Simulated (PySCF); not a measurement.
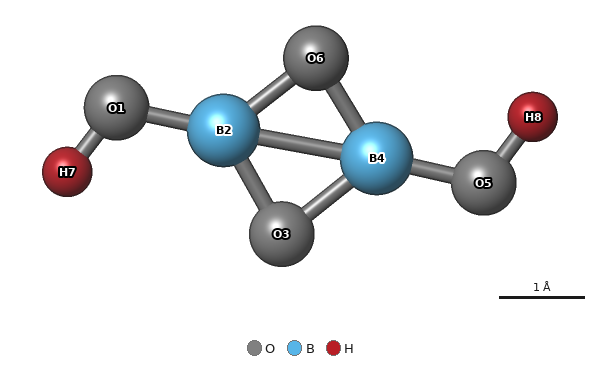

Fig. 1: The input geometry (ball-and-stick view, seen at a tilt; atoms are numbered from 1 in the order of the input).

## Run report: B2H2O4, geometry relaxation

System: B2H2O4.
Method: PBE0-D3(BJ)/def2-SVP geometry optimisation, gas phase (PySCF 2.14.0).

**Input file**
```
{"job": {"xc": "PBE0", "basis": "def2-SVP", "d3": "d3bj", "grid": 2, "kind": "geom", "shake": 0.01}, "charge": 0, "multiplicity": 1}
O     -0.577675     0.690669    -2.033308
B     -0.248989     0.291239    -0.840452
O     -0.986009    -0.416946     0.142737
B      0.276500    -0.293662     0.834893
O      0.595337    -0.723069     2.027012
O      0.961897     0.419233    -0.153628
H     -1.488381     0.510360    -2.295714
H      1.513396    -0.506377     2.290559
```

The first line tells a small driver script what to run in PySCF; the rest is the geometry in Å.

Run as:
```bash
OMP_NUM_THREADS=1 python <driver script> task.json out
```

**The program's output**
```
step   0  E = -351.42533295  max force = 0.047418
step   1  E = -351.41849306  max force = 0.030340
step   2  E = -351.42434517  max force = 0.019257
step   3  E = -351.42884128  max force = 0.009118
step   4  E = -351.42945791  max force = 0.003999
step   5  E = -351.42952224  max force = 0.001104
step   6  E = -351.42953883  max force = 0.000699
step   7  E = -351.42955675  max force = 0.001341
step   8  E = -351.42956979  max force = 0.001289
step   9  E = -351.42957474  max force = 0.000510
step  10  E = -351.42957576  max force = 0.000128
optimisation converged
```

**Trajectory as extended XYZ (Å, eV, eV/Å), 11 frames, from step=0 to step=10**
```
8
Properties=species:S:1:pos:R:3:forces:R:3 step=0 energy=-9562.77039
O    -0.5777    0.6907   -2.0333   -0.4589   0.6660  -1.7392
B    -0.2490    0.2912   -0.8405   -0.0486  -1.1294   2.4384
O    -0.9860   -0.4169    0.1427    0.9601   0.1771   0.2366
B     0.2765   -0.2937    0.8349   -1.8021   0.5717  -2.3080
O     0.5953   -0.7231    2.0270    1.2173  -0.2358   1.4198
O     0.9619    0.4192   -0.1536    0.7481   0.1719   0.0534
H    -1.4884    0.5104   -2.2957    0.1480  -0.0433   0.1378
H     1.5134   -0.5064    2.2906   -0.7638  -0.1782  -0.2389
8
Properties=species:S:1:pos:R:3:forces:R:3 step=1 energy=-9562.58427
O     0.2297   -0.8489   -2.0291    0.2139  -0.6538   0.2638
B     0.1506   -0.4803   -0.7436   -0.3518   1.2247  -1.2149
O    -0.9642   -0.4412    0.1047   -0.6699  -0.5618  -0.4371
B    -0.1417    0.4531    0.7395    1.3435  -0.7521   1.5601
O    -0.2199    0.8483    2.0193   -0.5339   0.5175  -0.3689
O     1.0007    0.4087   -0.0909   -0.1973   0.1309   0.1589
H    -0.5497   -1.3419   -2.3025   -0.0662  -0.0565  -0.0916
H     0.5384    1.3739    2.2755    0.2618   0.1510   0.1297
8
Properties=species:S:1:pos:R:3:forces:R:3 step=2 energy=-9562.74351
O     0.2268   -0.8625   -2.0475    0.2990  -0.4093   0.2612
B     0.1506   -0.4571   -0.7723   -0.5858   0.9902  -0.6924
O    -0.9655   -0.4529    0.0793   -0.1833  -0.0871   0.1461
B    -0.1291    0.4170    0.7783    0.7685  -0.7725   0.6611
O    -0.2238    0.8760    2.0354   -0.3067   0.3173  -0.3461
O     0.9961    0.4058   -0.0698   -0.0015  -0.0149  -0.0339
H    -0.5547   -1.3553   -2.3224    0.0204   0.0348   0.0319
H     0.5434    1.4004    2.2918   -0.0107  -0.0586  -0.0278
8
Properties=species:S:1:pos:R:3:forces:R:3 step=3 energy=-9562.86586
O     0.2418   -0.8733   -2.0518    0.0225  -0.1581   0.1434
B     0.1143   -0.4161   -0.8025   -0.3232   0.4670   0.1580
O    -0.9726   -0.4652    0.0986    0.2047   0.0693  -0.0477
B    -0.0999    0.3664    0.8206    0.1597  -0.4689  -0.2329
O    -0.2358    0.9093    2.0322   -0.0192   0.1331  -0.0157
O     0.9887    0.3935   -0.0693    0.0376   0.0162   0.0182
H    -0.5356   -1.3631   -2.3416    0.0022  -0.0035  -0.0058
H     0.5429    1.4201    2.2868   -0.0843  -0.0550  -0.0176
8
Properties=species:S:1:pos:R:3:forces:R:3 step=4 energy=-9562.88264
O     0.2377   -0.8799   -2.0465    0.0541  -0.0528  -0.0271
B     0.1109   -0.3896   -0.8119   -0.2056   0.0938   0.1457
O    -0.9640   -0.4634    0.0940    0.1807   0.0957   0.0079
B    -0.0797    0.3455    0.8252   -0.0996  -0.1676  -0.2024
O    -0.2451    0.9109    2.0215    0.0251   0.0242   0.0784
O     0.9995    0.3961   -0.0696    0.0548  -0.0032  -0.0304
H    -0.5431   -1.3683   -2.3299    0.0137   0.0086   0.0210
H     0.5277    1.4203    2.2901   -0.0231   0.0013   0.0067
8
Properties=species:S:1:pos:R:3:forces:R:3 step=5 energy=-9562.88439
O     0.2393   -0.8816   -2.0447    0.0136  -0.0308  -0.0159
B     0.1046   -0.3839   -0.8136   -0.0345   0.0360   0.0496
O    -0.9641   -0.4588    0.0939    0.0155   0.0170  -0.0064
B    -0.0778    0.3422    0.8239   -0.0277  -0.0005  -0.0568
O    -0.2439    0.9091    2.0210    0.0208  -0.0209   0.0360
O     0.9994    0.3965   -0.0734    0.0255   0.0084   0.0001
H    -0.5401   -1.3718   -2.3277   -0.0007  -0.0063   0.0012
H     0.5263    1.4199    2.2936   -0.0125  -0.0029  -0.0079
8
Properties=species:S:1:pos:R:3:forces:R:3 step=6 energy=-9562.88484
O     0.2397   -0.8838   -2.0437    0.0087  -0.0163   0.0050
B     0.1033   -0.3804   -0.8144    0.0112   0.0077  -0.0189
O    -0.9651   -0.4541    0.0916   -0.0247   0.0019  -0.0059
B    -0.0782    0.3441    0.8217   -0.0003   0.0360   0.0165
O    -0.2427    0.9052    2.0224    0.0063  -0.0313   0.0051
O     0.9995    0.3999   -0.0754   -0.0057   0.0024  -0.0007
H    -0.5391   -1.3761   -2.3249    0.0003  -0.0041   0.0016
H     0.5263    1.4168    2.2955    0.0042   0.0038  -0.0028
8
Properties=species:S:1:pos:R:3:forces:R:3 step=7 energy=-9562.88533
O     0.2415   -0.8881   -2.0419    0.0028  -0.0026   0.0260
B     0.1010   -0.3752   -0.8164    0.0431  -0.0091  -0.0690
O    -0.9685   -0.4451    0.0873   -0.0512  -0.0124  -0.0057
B    -0.0801    0.3487    0.8187    0.0237   0.0478   0.0641
O    -0.2399    0.8981    2.0258   -0.0027  -0.0235  -0.0185
O     0.9972    0.4069   -0.0789   -0.0275  -0.0011   0.0012
H    -0.5359   -1.3843   -2.3202   -0.0005  -0.0032  -0.0011
H     0.5285    1.4106    2.2985    0.0124   0.0041   0.0028
8
Properties=species:S:1:pos:R:3:forces:R:3 step=8 energy=-9562.88568
O     0.2439   -0.8932   -2.0397   -0.0022   0.0041   0.0277
B     0.0984   -0.3695   -0.8193    0.0389  -0.0137  -0.0663
O    -0.9732   -0.4354    0.0824   -0.0402  -0.0126  -0.0019
B    -0.0826    0.3540    0.8163    0.0217   0.0300   0.0567
O    -0.2366    0.8910    2.0296   -0.0048  -0.0055  -0.0224
O     0.9931    0.4153   -0.0829   -0.0254  -0.0013   0.0023
H    -0.5316   -1.3938   -2.3155    0.0011  -0.0007  -0.0019
H     0.5323    1.4031    2.3020    0.0109  -0.0003   0.0057
8
Properties=species:S:1:pos:R:3:forces:R:3 step=9 energy=-9562.88582
O     0.2456   -0.8961   -2.0383   -0.0018   0.0027   0.0128
B     0.0970   -0.3665   -0.8212    0.0150  -0.0062  -0.0262
O    -0.9763   -0.4306    0.0798   -0.0131  -0.0046   0.0012
B    -0.0843    0.3570    0.8155    0.0061   0.0064   0.0186
O    -0.2348    0.8882    2.0315   -0.0034   0.0058  -0.0110
O     0.9900    0.4202   -0.0852   -0.0088   0.0001   0.0017
H    -0.5287   -1.3990   -2.3135    0.0011  -0.0002  -0.0015
H     0.5354    1.3985    2.3043    0.0049  -0.0040   0.0044
8
Properties=species:S:1:pos:R:3:forces:R:3 step=10 energy=-9562.88585
O     0.2460   -0.8968   -2.0379   -0.0004   0.0000   0.0023
B     0.0966   -0.3661   -0.8217    0.0003  -0.0013  -0.0017
O    -0.9771   -0.4300    0.0795    0.0015   0.0010   0.0012
B    -0.0848    0.3577    0.8156   -0.0032  -0.0025  -0.0013
O    -0.2346    0.8885    2.0316   -0.0019   0.0066  -0.0029
O     0.9888    0.4215   -0.0857    0.0014   0.0005   0.0004
H    -0.5278   -1.4002   -2.3136    0.0011   0.0001  -0.0001
H     0.5366    1.3969    2.3051    0.0012  -0.0044   0.0021
```

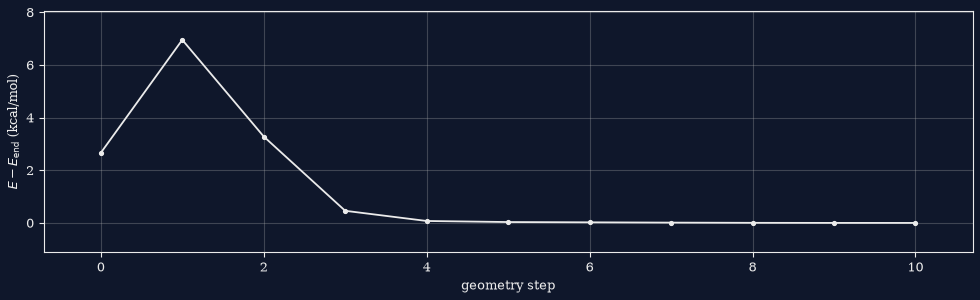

Fig. 2: Progress of the relaxation, step by step (steps are counted from 0).

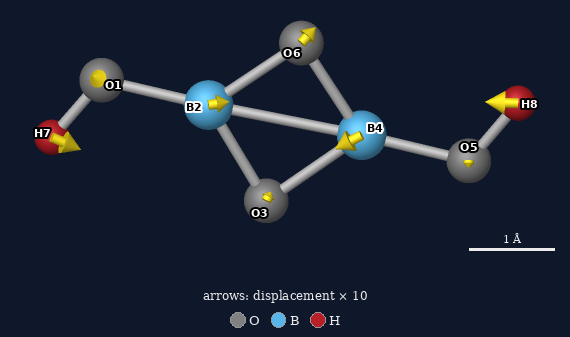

Fig. 3: The starting structure with the displacements as yellow arrows, magnified 10 times (ball-and-stick view, seen at a tilt). The two geometries are laid on each other by the best rigid fit. After 10 geometry steps the energy has fallen by 2.66 kcal/mol. Largest force component: 2.4 eV/Å at the start, 0.0066 eV/Å at the end. The largest moves after the best rigid fit, 0.040 Å, are those of H7 and H8. By element the largest moves are H 0.040 Å, B 0.037 Å, O 0.026 Å. Distances before and after: B2–B4 1.851 → 1.799 Å, O3–B4 1.445 → 1.399 Å, O1–B2 1.300 → 1.335 Å, B4–O5 1.307 → 1.335 Å. Among the angles that change: B2–O1–H7 115.5° → 112.2°, O5–B4–O6 133.9° → 130.7°, B2–O6–B4 82.9° → 79.9°. (Atoms are counted from 1 in the order of the input.)

**Results in brief**

- outcome: converged
- total energy: −351.429576 hartree
- dipole moment: 0.01 D
- point group: C2h
- hardware: 1 CPU thread, shared host
- wall time: 43 s
- peak memory: 0.5 GiB

Hardware: one thread of Intel Xeon Platinum 8488C. The machine was shared with other jobs.
